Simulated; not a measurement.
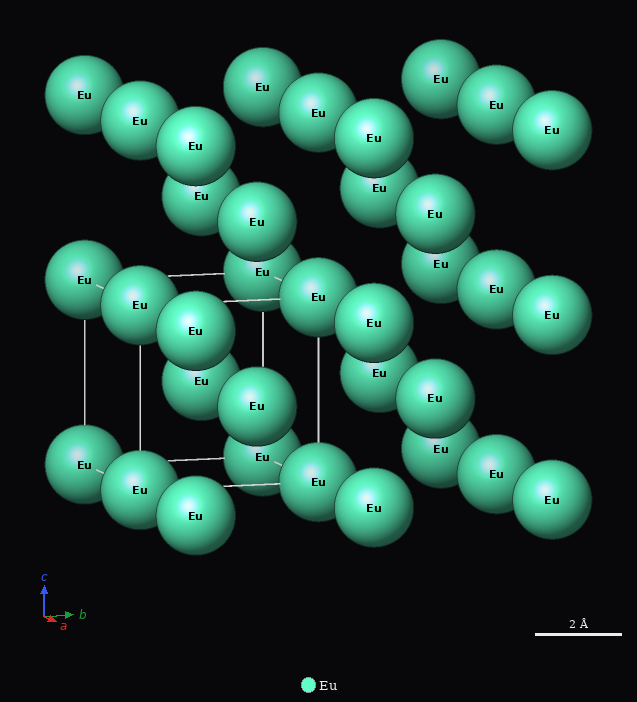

*The structure (spheres-only view of the cell 2 times as large as that of the calculation, set on its symmetry axes, repeated 2 × 2 × 2, seen slightly off an axis).*

Run report: Eu, single-point calculation

The run: single-point calculation of Eu (Im-3m, 1 atom in the cell). Method and program: DFT, PBEsol, paw_fr, spin-orbit coupling.

The run did not end well.

### Input
```yaml
crystal:
  lattice:
    - [-2.1925161644, 2.1925161644, 2.1925161644]
    - [2.1925161644, -2.1925161644, 2.1925161644]
    - [2.1925161644, 2.1925161644, -2.1925161644]
  atoms:
    - { symbol: Eu, position: [0.0, 0.0, 0.0], spin: 7.71, spin_axis: [0, 0, 1] }
kpoints:
  mp_grid: { grid: [14, 14, 14] }
hamiltonian:
  xc: pbesol
  pseudopotentials: { kind: paw_fr }
scf:
  occupations: { method: gaussian, width: 0.1 }
output:
  forces: true
  eigenvalues: true
  stress: true
magnetization:
  noncollinear: true
  spin_orbit: true
```

Machine: 4 threads of Arm Neoverse V2, 24 GiB of memory available, shared host.

Command:
```bash
dft run input.yaml --threads 4 --pin off --max-ram 10240MiB --backend cpu --events-out ev --progress --plain --runs-dir out
```

### Log
```
Warning: output.stress: scf.convergence.dr2_threshold = 1e-7 eV (the SCF's general default) is looser than the 1e-10 eV advised for a printed stress (1e-10 eV for each atom of the cell: 1). What an SCF threshold leaves in a stress goes as its square root, and in the free energy as the threshold itself, and one threshold admits the most on a small cell: of the crystals measured, under no hybrid functional and no lock of the moments, on runs that ended without the residual-converged pass, on stresses that held no estimate of that error, the worst erred by over 100 MPa in a component at 1e-7 eV an atom and by under 5 at 1e-10. Set scf.convergence.dr2_threshold to 1e-10 eV or tighter. The threshold is an SCF's pass mark: one that does not reach it within its budget of iterations ends unconverged, or closes short of it on a stop that the run arms, and scf.convergence.dr2_threshold's page says what that costs each kind of run
band count auto-derived: 32, from the close of a first SCF at 26 (N_el = 17.0; filled up to band 17; 26 by the electrons, moments and atoms)
Engine: dft, aarch64-unknown-linux-gnu
Pseudopotentials: kind: paw_fr
Pseudopotential: Eu, paw_fr, valence charge 17, recommended cutoff 420 eV (normal), Eu.paw#standard-fr
Functional definition: PBEsol
  exchange = pbesol_x
  correlation = pbesol_c
Crystal: 1 atoms, lattice volume = 42.159 Å³
Basis set: ecut = 420 eV, 791 PW (Γ), exchange–correlation on 54×54×54 points (8 copies of the dense FFT grid, shifted against one another)
Bands: 26, of which v1, the nominal top of the filled ones, is band 17 counted from 1 (16 counted from 0)
Symmetry: 8 space group operations + 8 with time reversal
Magnetic group: BNS 139.537 (UNI 1197), of the structure as read, at distance tolerance 3.5e-5 Å
k-points: 244 of 2744 (time reversal used)
Projection manifold: j_resolved (fully-relativistic pseudo-atomic orbitals)
Non-local potential: Eu, projectors of the file, l = 0: 3, l = 1: 4, l = 2: 4, l = 3: 6
PAW form: soft (Blöchl's): semilocal exchange-correlation on the pseudo side does not see the compensation charge
PAW frozen core: Eu, regenerated for the run's functional, and the local potential with it (the file was generated under x = pbe(κ = 0.804, μ = 0.2195149727645171), c = pbe(β = 0.06672455060314922))
PAW one-centre angular grid: Eu, 590 points (default); XC on 64 Gauss nodes
Initial density: superposition of atomic densities (chi_scale 0.1, normalization cell)
Starting moments: Σ|m| = 7.71 μB on 1 of 1 site
Initial wavefunctions: pseudopotential atomic-orbital guess
Functional: x = pbesol(κ = 0.804, μ = 0.12345679012345678), c = pbesol(β = 0.046)
SCF iter   1: F=—  HF=-8671.666762 eV  |F-HF|=—  |Δ(HF+E_count)|=         —  Δρ=5.02e-1  dr2=2.48e0  dr2_m=2.44e1  ethr=3.10e-3  |M|=8.04e0 ∫|m|=8.04e0 μB  |m|>n=0.0e0 m-floor=0.0e0 τ_xc=0.0e0 mc-row=0.0e0  β_m=1.00  ⟨swp⟩=6.3  Hψ=33762  notcnv=0
preconditioner: auto → Kerker (q_TF=auto, 2.345 Å⁻¹)  [metal: Δε(μ)=0.009 eV  Ē_g=6.921 eV  σ=0.100 eV  W_gap=0.05  n_scr=12 (ndim 8)  ℏωp=19.8 eV  f_vac=0.000  D(μ)=2.00/eV (n_scr^D=18)]
spin=Noncollinear: Kerker preconditioning applied to the charge; magnetization (m_x, m_y, m_z) channels mix plain (no charge-response kernel on spin).
SCF iter   2: F=—  HF=-8665.970507 eV  |F-HF|=—  |Δ(HF+E_count)|=    5.70e0  Δρ=6.37e-2  dr2=2.95e-1  dr2_m=3.93e-1  ethr=3.10e-3  |M|=7.72e0 ∫|m|=7.72e0 μB  |m|>n=3.0e-3 m-floor=3.0e-3 τ_xc=4.6e-4 mc-row=3.0e-3  β_m=1.00  ⟨swp⟩=3.9  Hψ=20266  notcnv=0  defer=670
SCF iter   3: F=—  HF=-8669.162700 eV  |F-HF|=—  |Δ(HF+E_count)|=    3.19e0  Δρ=8.87e-3  dr2=2.46e-2  dr2_m=7.25e-3  ethr=1.74e-3  |M|=7.53e0 ∫|m|=7.53e0 μB  |m|>n=1.4e-3 m-floor=1.4e-3 τ_xc=6.9e-4 mc-row=1.4e-3  β_m=0.30  ⟨swp⟩=4.1  Hψ=15181  notcnv=0  defer=684
SCF iter   4: F=—  HF=-8670.794950 eV  |F-HF|=—  |Δ(HF+E_count)|=    1.63e0  Δρ=8.41e-3  dr2=3.01e-2  dr2_m=6.85e-3  ethr=1.45e-4  |M|=7.50e0 ∫|m|=7.50e0 μB  |m|>n=7.6e-4 m-floor=7.6e-4 τ_xc=7.5e-4 mc-row=7.6e-4  β_m=0.30  ⟨swp⟩=3.1  Hψ=12516  notcnv=0  defer=675
SCF iter   5: F=—  HF=-8672.392347 eV  |F-HF|=—  |Δ(HF+E_count)|=    1.60e0  Δρ=2.44e-2  dr2=8.32e-2  dr2_m=5.77e-2  ethr=1.45e-4  |M|=7.38e0 ∫|m|=7.38e0 μB  |m|>n=0.0e0 m-floor=0.0e0 τ_xc=7.3e-4 mc-row=0.0e0  β_m=0.30  ⟨swp⟩=4.7  Hψ=14388  notcnv=0  defer=670
SCF iter   6: F=—  HF=-8673.036441 eV  |F-HF|=—  |Δ(HF+E_count)|=   6.44e-1  Δρ=2.39e-2  dr2=1.98e-1  dr2_m=2.41e-2  ethr=1.45e-4  |M|=7.46e0 ∫|m|=7.46e0 μB  |m|>n=0.0e0 m-floor=0.0e0 τ_xc=7.2e-4 mc-row=0.0e0  β_m=1.00  ⟨swp⟩=3.3  Hψ=14558  notcnv=0  defer=705
SCF iter   7: F=—  HF=-8673.271140 eV  |F-HF|=—  |Δ(HF+E_count)|=   2.35e-1  Δρ=3.23e-2  dr2=3.22e-1  dr2_m=1.01e-1  ethr=1.45e-4  |M|=7.20e0 ∫|m|=7.20e0 μB  |m|>n=0.0e0 m-floor=0.0e0 τ_xc=6.6e-4 mc-row=0.0e0  β_m=0.30  ⟨swp⟩=5.0  Hψ=14810  notcnv=0  defer=720
SCF iter   8: F=—  HF=-8673.363346 eV  |F-HF|=—  |Δ(HF+E_count)|=   9.22e-2  Δρ=1.17e-2  dr2=4.61e-2  dr2_m=1.32e-2  ethr=1.45e-4  |M|=7.34e0 ∫|m|=7.34e0 μB  |m|>n=0.0e0 m-floor=0.0e0 τ_xc=6.4e-4 mc-row=0.0e0  β_m=1.00  ⟨swp⟩=3.2  Hψ=14059  notcnv=0  defer=725
SCF iter   9: F=—  HF=-8673.411658 eV  |F-HF|=—  |Δ(HF+E_count)|=   4.83e-2  Δρ=1.47e-2  dr2=6.96e-2  dr2_m=2.08e-2  ethr=1.45e-4  |M|=7.21e0 ∫|m|=7.21e0 μB  |m|>n=0.0e0 m-floor=0.0e0 τ_xc=6.2e-4 mc-row=0.0e0  β_m=0.30  ⟨swp⟩=3.7  Hψ=12921  notcnv=0  defer=733
SCF iter  10: F=—  HF=-8673.435908 eV  |F-HF|=—  |Δ(HF+E_count)|=   2.43e-2  Δρ=8.04e-3  dr2=2.36e-2  dr2_m=3.88e-3  ethr=1.45e-4  |M|=7.23e0 ∫|m|=7.23e0 μB  |m|>n=0.0e0 m-floor=0.0e0 τ_xc=6.2e-4 mc-row=0.0e0  β_m=1.00  ⟨swp⟩=1.7  Hψ=8062  notcnv=0  defer=758
SCF iter  11: F=—  HF=-8673.453706 eV  |F-HF|=—  |Δ(HF+E_count)|=   1.78e-2  Δρ=7.67e-3  dr2=8.45e-4  dr2_m=5.68e-3  ethr=1.39e-4  |M|=7.25e0 ∫|m|=7.25e0 μB  |m|>n=0.0e0 m-floor=0.0e0 τ_xc=6.2e-4 mc-row=0.0e0  β_m=1.00  ⟨swp⟩=3.5  Hψ=10311  notcnv=0  defer=760
SCF iter  12: F=—  HF=-8673.453704 eV  |F-HF|=—  |Δ(HF+E_count)|=   2.06e-6  Δρ=2.70e-4  dr2=2.23e-5  dr2_m=7.05e-6  ethr=4.97e-6  |M|=7.23e0 ∫|m|=7.23e0 μB  |m|>n=0.0e0 m-floor=0.0e0 τ_xc=6.2e-4 mc-row=0.0e0  β_m=0.30  ⟨swp⟩=2.4  Hψ=10233  notcnv=0  defer=763
SCF iter  13: F=—  HF=-8673.458021 eV  |F-HF|=—  |Δ(HF+E_count)|=   4.32e-3  Δρ=5.82e-4  dr2=1.22e-4  dr2_m=2.84e-5  ethr=1.31e-7  |M|=7.23e0 ∫|m|=7.23e0 μB  |m|>n=0.0e0 m-floor=0.0e0 τ_xc=6.2e-4 mc-row=0.0e0  β_m=0.30  ⟨swp⟩=2.0  Hψ=10054  notcnv=0  defer=763
Mixer restart at iter 13: flushing history
spin-set hold released at iteration 13 (site moments contracting): the magnetisation degrees of freedom join the quasi-Newton model from the next iteration; the mixer history was flushed
SCF iter  14: F=—  HF=-8673.460205 eV  |F-HF|=—  |Δ(HF+E_count)|=   2.18e-3  Δρ=6.77e-4  dr2=1.50e-4  dr2_m=4.11e-5  ethr=1.31e-7  |M|=7.23e0 ∫|m|=7.23e0 μB  |m|>n=0.0e0 m-floor=0.0e0 τ_xc=6.3e-4 mc-row=0.0e0  β_m=0.65  ⟨swp⟩=2.0  Hψ=9824  notcnv=0  defer=764
SCF iter  15: F=—  HF=-8673.462949 eV  |F-HF|=—  |Δ(HF+E_count)|=   2.74e-3  Δρ=4.53e-3  dr2=6.70e-3  dr2_m=1.98e-3  ethr=1.31e-7  |M|=7.21e0 ∫|m|=7.21e0 μB  |m|>n=0.0e0 m-floor=0.0e0 τ_xc=6.2e-4 mc-row=0.0e0  β_m=0.39  ⟨swp⟩=3.0  Hψ=15430  notcnv=0  defer=763  recentre
SCF iter  16: F=—  HF=-8673.462327 eV  |F-HF|=—  |Δ(HF+E_count)|=   6.22e-4  Δρ=3.17e-4  dr2=7.30e-6  dr2_m=9.71e-6  ethr=1.31e-7  |M|=7.22e0 ∫|m|=7.22e0 μB  |m|>n=0.0e0 m-floor=0.0e0 τ_xc=6.3e-4 mc-row=0.0e0  β_m=0.71  ⟨swp⟩=3.0  Hψ=14309  notcnv=0  defer=731
SCF iter  17: F=—  HF=-8673.462437 eV  |F-HF|=—  |Δ(HF+E_count)|=   1.10e-4  Δρ=1.54e-4  dr2=2.28e-6  dr2_m=2.30e-6  ethr=4.29e-8  |M|=7.22e0 ∫|m|=7.22e0 μB  |m|>n=0.0e0 m-floor=0.0e0 τ_xc=6.3e-4 mc-row=0.0e0  β_m=0.85  ⟨swp⟩=2.3  Hψ=9880  notcnv=0  defer=722
SCF iter  18: F=—  HF=-8673.462440 eV  |F-HF|=—  |Δ(HF+E_count)|=   3.62e-6  Δρ=5.32e-5  dr2=5.94e-7  dr2_m=2.74e-7  ethr=1.34e-8  |M|=7.22e0 ∫|m|=7.22e0 μB  |m|>n=0.0e0 m-floor=0.0e0 τ_xc=6.3e-4 mc-row=0.0e0  β_m=0.93  ⟨swp⟩=2.5  Hψ=8396  notcnv=0  defer=722
SCF iter  19: F=—  HF=-8673.462441 eV  |F-HF|=—  |Δ(HF+E_count)|=   1.04e-6  Δρ=3.05e-5  dr2=1.65e-7  dr2_m=9.01e-8  ethr=3.50e-9  |M|=7.22e0 ∫|m|=7.22e0 μB  |m|>n=0.0e0 m-floor=0.0e0 τ_xc=6.3e-4 mc-row=0.0e0  β_m=0.96  ⟨swp⟩=2.1  Hψ=8053  notcnv=0  defer=722
SCF iter  20: F=—  HF=-8673.462442 eV  |F-HF|=—  |Δ(HF+E_count)|=   2.76e-7  Δρ=2.26e-5  dr2=1.73e-7  dr2_m=4.93e-8  ethr=5.88e-10  |M|=7.22e0 ∫|m|=7.22e0 μB  |m|>n=0.0e0 m-floor=0.0e0 τ_xc=6.3e-4 mc-row=0.0e0  β_m=0.89  ⟨swp⟩=16.6  Hψ=44005  notcnv=0
SCF iter  21: F=-8673.462442 eV  HF=-8673.462442 eV  |F-HF|=5.57e-9  |Δ(HF+E_count)|=   1.02e-9  Δρ=3.59e-6  dr2=4.66e-9  dr2_m=1.21e-9  ethr=5.88e-10  |M|=7.22e0 ∫|m|=7.22e0 μB  |m|>n=0.0e0 m-floor=0.0e0 τ_xc=6.2e-4 mc-row=0.0e0  ⟨swp⟩=4.6  Hψ=24754  notcnv=0
SCF 1, on 26 bands, converged in 21 iterations: F = -8673.462442 eV; the run's SCF on all bands comes behind
  greatest PAW one-centre occupation: 0.989 electrons in one spin orbital (limit 2), on the Eu atom at site 0 (counted from 0), in its partial waves of l = 0
The result of the SCF on 26 bands, without a stress, told ahead of the SCF on all bands, whose result is the run's:
SCF converged after 21 iterations
Magnetization: |M| = 7.2175 μB,  M = (-0.0000, -0.0000, +7.2175) μB
Absolute magnetization: 7.2175 μB (∫|m|, with the PAW one-centre terms)
  site 0: m = (-0.0000, -0.0000, +6.9610) μB, |m| = 6.9610 μB  (R = 1.57 Å)
Free energy (F): -8673.462442 eV
Harris-Foulkes:  -8673.462442 eV  (|F-HF|=5.57e-9)
Internal energy: -8673.454527 eV  (E = F + TS)
E sigma→0 (E₀):  -8673.458484 eV
Entropy (-TS):   -0.007914 eV (-7.914 meV/atom)
Fermi energy:    8.984075 eV
--- Per-component energies (eV) ---
  E_band       = -49.630059
  E_kinetic    = 350.814673
  E_local      = -2155.715758  (includes V_loc(G=0)·N_el)
  E_nonlocal   = 476.139466
  E_hartree    = 852.437119
  E_xc         = -174.710028
  E_vxc        = -200.772314  (∫ρ·V_xc dr)
  E_paw        = -6296.149458  (= ΣΔE_a)
  E_vpaw       = -224.966489  (= ΣTr[D̂ρ^β])
  E_aug_tail   = -0.000000  (compensation charges beyond the density's cutoff)
  E_ewald      = -1726.858541
  E_core_change = 0.588000  (= ΣΔE_core)
  E_smearing   = -0.007914  (= −TS)
  E_closure    = 0.000000  (closes the sum)
  Σ components = -8673.462442   (vs F -8673.462442, Δ=0.00e0)
--- Forces (eV/Å), atoms counted from 1 ---
  atom   1  Eu     0.00000000    -0.00000000     0.00000000
  max |Σ_I F_I| component: 5.55e-17 eV/Å
--- Band table (eV; the first three rows and the last of 244) ---
  k-point 0: bands = ["-32.6097", "-29.5491", "-13.4335", "-12.6951", "-10.0202", "-8.8750", "-8.2228", "-7.7314", "4.6143", "5.3662", "8.1986", "8.2910", "8.3580", "8.5687", "8.5699", "8.7086", "8.7799", "10.7156", "10.7553", "10.8135", "11.7225", "11.7829", "11.8288", "12.5277", "12.5412", "12.6639"]
  k-point 1: bands = ["-32.6081", "-29.5469", "-13.4415", "-12.7020", "-10.0341", "-8.8882", "-8.2339", "-7.7491", "4.7326", "5.4901", "8.1990", "8.2913", "8.3560", "8.5647", "8.5659", "8.7005", "8.7775", "10.6705", "10.7229", "10.9031", "11.6350", "11.6921", "11.8836", "12.4113", "12.5334", "12.6448"]
  k-point 2: bands = ["-32.6033", "-29.5406", "-13.4638", "-12.7214", "-10.0723", "-8.9264", "-8.2645", "-7.7961", "5.0738", "5.8456", "8.2000", "8.2926", "8.3513", "8.5515", "8.5586", "8.6849", "8.7719", "10.4571", "10.5672", "11.2320", "11.3494", "11.4240", "12.1163", "12.2431", "12.5614", "12.6315"]
  k-point 243: bands = ["-32.5488", "-29.4695", "-13.6653", "-12.9450", "-10.3824", "-9.2729", "-8.6483", "-8.1795", "7.8740", "7.8784", "8.2077", "8.2783", "8.4324", "8.4504", "8.6466", "8.6603", "8.6613", "8.6995", "8.7771", "12.6570", "12.7121", "12.7328", "12.8588", "13.2832", "13.3438", "13.3465"]
Bands: 32, of which v1, the nominal top of the filled ones, is band 17 counted from 1 (16 counted from 0)
Projection manifold: j_resolved (fully-relativistic pseudo-atomic orbitals)
Initial density: handed on by an earlier stage of this run
Starting moments: Σ|m| = 7.71 μB on 1 of 1 site; this step starts from the density that it was given
iter 1 solved again at ethr=1.04e-5 eV; its pass at ethr=3.10e-3 eV (dr2=1.77e-3 eV) is discarded
SCF iter   1: F=—  HF=-8673.462439 eV  |F-HF|=—  |Δ(HF+E_count)|=         —  Δρ=1.01e-5  dr2=4.57e-8  dr2_m=5.17e-9  ethr=1.04e-5  |M|=7.22e0 ∫|m|=7.22e0 μB  |m|>n=0.0e0 m-floor=0.0e0 τ_xc=6.3e-4 mc-row=0.0e0  β_m=0.30  ⟨swp⟩=2.2  Hψ=57047  notcnv=0
eigensolver tolerance schedule: the retry pair's looser diagonalisation over-reported the residual by 38785.60 of it (diagonalisation noise at an unbounded share of the residual, at the tolerance the schedule requests for it); recorded, not acted on — ethr = c·dr2/N_el stays at c = 1.0e-1
preconditioner: auto → Kerker (q_TF=auto, 2.345 Å⁻¹)  [metal: Δε(μ)=0.003 eV  Ē_g=9.277 eV  σ=0.100 eV  W_gap=0.02  n_scr=12 (ndim 8)  ℏωp=20.6 eV  f_vac=0.000  D(μ)=1.58/eV (n_scr^D=12)]
spin=Noncollinear: Kerker preconditioning applied to the charge; magnetization (m_x, m_y, m_z) channels mix plain (no charge-response kernel on spin).
SCF iter   2: F=—  HF=-8673.462442 eV  |F-HF|=—  |Δ(HF+E_count)|=   2.14e-6  Δρ=1.55e-5  dr2=8.74e-8  dr2_m=2.09e-8  ethr=2.69e-10  |M|=7.22e0 ∫|m|=7.22e0 μB  |m|>n=0.0e0 m-floor=0.0e0 τ_xc=6.2e-4 mc-row=0.0e0  β_m=0.30  ⟨swp⟩=10.3  Hψ=46532  notcnv=0
```

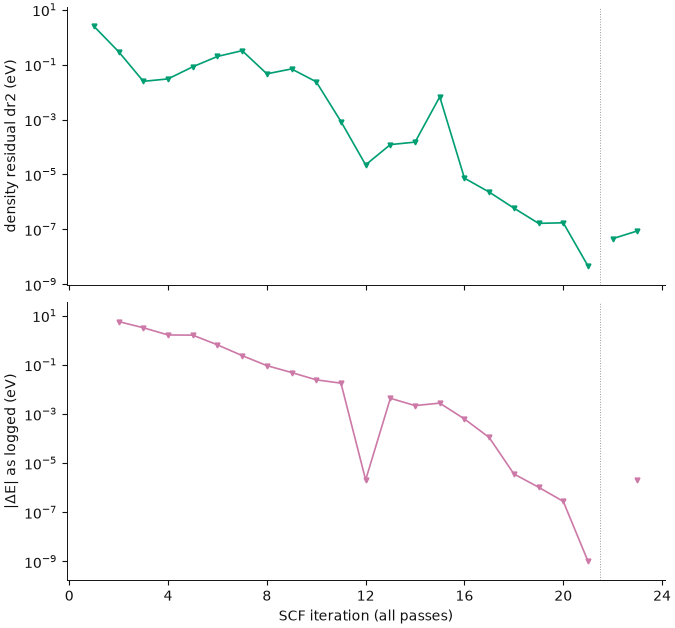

*Convergence of the self-consistent field: density residual dr2 and size of the energy change against the SCF iteration. The dotted line parts a first SCF on fewer bands from the closing SCF on all bands, which starts from the first one's density.*

The passes take 21 and 2 iterations.

```
Error: SIGTERM received: cancelled by the caller after 2 completed SCF iterations
```

### What the run reported

```tsv
quantity	value
outcome	stopped at the time limit
space group (tolerance 0.01 Å)	Im-3m (229)
wall time	47 s (CPU time 3 min)
peak memory	0.92 GiB
```

### Diagnosis

Settings chosen away from the usual ones: hamiltonian.xc set to pbesol (from pbe); hamiltonian.pseudopotentials set to {"kind": "paw_fr"}; magnetization set to {"noncollinear": true, "spin_orbit": true} (from {"spin_polarized": true}); basis.ecutwfc removed. The run was cut off by its time limit, so the output is incomplete. Warnings of the run: the SCF threshold is looser than advised for the printed stress.
